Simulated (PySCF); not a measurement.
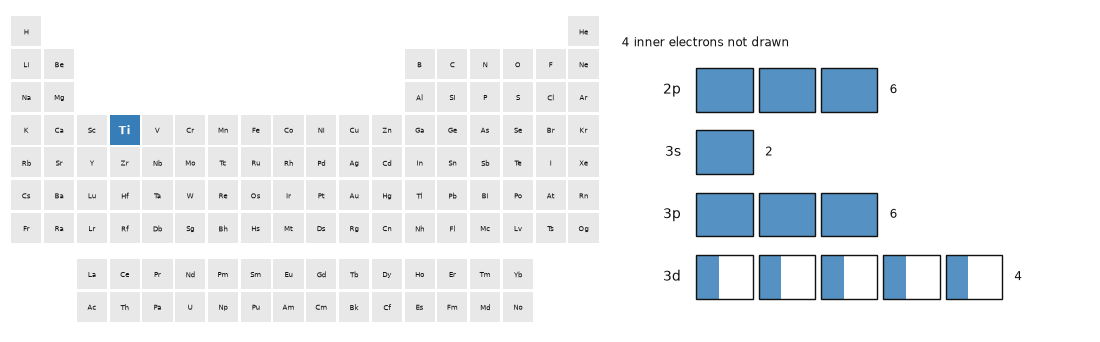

Fig. 1: Left, the place of titanium in the periodic table; right, the outer shells of the nominal configuration: a box for each of the 2l + 1 orbitals, shaded by the share of the shell that is filled, with the electron count at the right.

## Atomic calculation for Ti

- system: Ti, configuration 1s2 2s2 2p6 3s2 3p6 3d4, multiplicity 5.
- method: unrestricted M06-L, aug-cc-pVQZ-DK, spin-free X2C-1e, Gaussian nucleus (PySCF)

### What the run reported

```
      quantity                      value
       outcome              not converged
  total energy        −853.597870 hartree
          ⟨S²⟩                      6.001
          ⟨L²⟩                       8.95
SCF iterations                        170
      hardware  1 CPU thread, shared host
      CPU time  2.4 min (integrals apart)
```

### What went wrong

The run did not meet its convergence test in 170 iterations, so its last values are not results. This is not the ground configuration of the species. ⟨L²⟩ departs from that of the intended term, so the determinant mixes terms. Caveats: populations left the configuration by 0.47 electrons.

### Input
```python
from pyscf import gto, scf, dft, mp, cc
import basis_set_exchange as bse
mol = gto.M(atom="Ti 0 0 0", charge=0, spin=4, symmetry="D2h",
            basis=gto.basis.parse(bse.get_basis("aug-cc-pVQZ-DK", elements=["Ti"], fmt="nwchem")),
            nucmod="G")
mf = dft.UKS(mol, xc="M06L").sfx2c1e()
mf.irrep_nelec = {'Ag': (4, 3), 'B1g': (1, 0), 'B2g': (1, 0), 'B3g': (1, 0), 'B1u': (2, 2), 'B2u': (2, 2), 'B3u': (2, 2)}
mf.kernel()
```

The script is an equivalent of what the driver set up; the driver started from orbitals of its own, so the log can be shorter than this script's would be, and it computed the properties (radii, ⟨L²⟩, response) afterwards. It held the occupations shell by shell, which the script's counts by irreducible representation don't always enforce.

### Log (extracts)
```
damping factor = 0
level_shift factor = 0
DIIS = <class 'pyscf.scf.diis.CDIIS'>
diis_start_cycle = 1
diis_space = 10
diis_damp = 0
SCF conv_tol = 1e-09
SCF conv_tol_grad = None
number electrons alpha = 13  beta = 9
XC functionals = M06L
    Y. Zhao and D. G. Truhlar.,  J. Chem. Phys. 125, 194101 (2006)
    Y. Zhao and D. G. Truhlar.,  J. Chem. Phys. 125, 194101 (2006)
    Y. Zhao and D. G. Truhlar.,  Theor. Chem. Acc. 120, 215 (2008)
cycle= 1 E= -853.512882399395  delta_E= 0.014  |g|= 0.149  |ddm|= 2.87
cycle= 2 E= -853.422314691896  delta_E= 0.0906  |g|= 0.519  |ddm|= 2.28
cycle= 3 E= -853.514439568713  delta_E= -0.0921  |g|= 0.193  |ddm|= 0.448
cycle= 4 E= -853.537009045246  delta_E= -0.0226  |g|= 0.0146  |ddm|= 0.58
cycle= 5 E= -853.537474879518  delta_E= -0.000466  |g|= 0.0108  |ddm|=  0.3
cycle= 6 E= -853.529719622033  delta_E= 0.00776  |g|= 0.0902  |ddm|= 4.88
cycle= 7 E= -853.531318891293  delta_E= -0.0016  |g|= 0.0782  |ddm|= 0.472
cycle= 8 E= -853.535654246952  delta_E= -0.00434  |g|= 0.0332  |ddm|= 2.07
cycle= 9 E= -853.536041474501  delta_E= -0.000387  |g|= 0.0286  |ddm|= 0.476
cycle= 10 E= -853.536083762971  delta_E= -4.23e-05  |g|= 0.028  |ddm|= 0.0211
[... 85 cycles left out ...]
cycle= 46 E= -853.589763543996  delta_E= -0.00268  |g|= 0.0699  |ddm|= 3.26
cycle= 47 E= -853.587541462145  delta_E= 0.00222  |g|= 0.0733  |ddm|= 2.46
cycle= 48 E= -853.590688336265  delta_E= -0.00315  |g|= 0.0678  |ddm|= 2.43
cycle= 49 E= -853.5875326596  delta_E= 0.00316  |g|= 0.0739  |ddm|= 2.08
cycle= 50 E= -853.591092933975  delta_E= -0.00356  |g|= 0.0638  |ddm|= 2.05
cycle= 51 E= -853.587878665926  delta_E= 0.00321  |g|= 0.0749  |ddm|= 2.28
cycle= 52 E= -853.591279202405  delta_E= -0.0034  |g|= 0.0728  |ddm|= 2.34
cycle= 53 E= -853.58791772263  delta_E= 0.00336  |g|= 0.0777  |ddm|= 2.24
cycle= 54 E= -853.591603440164  delta_E= -0.00369  |g|= 0.0709  |ddm|= 2.21
cycle= 55 E= -853.587885809491  delta_E= 0.00372  |g|= 0.077  |ddm|= 2.22
cycl
```
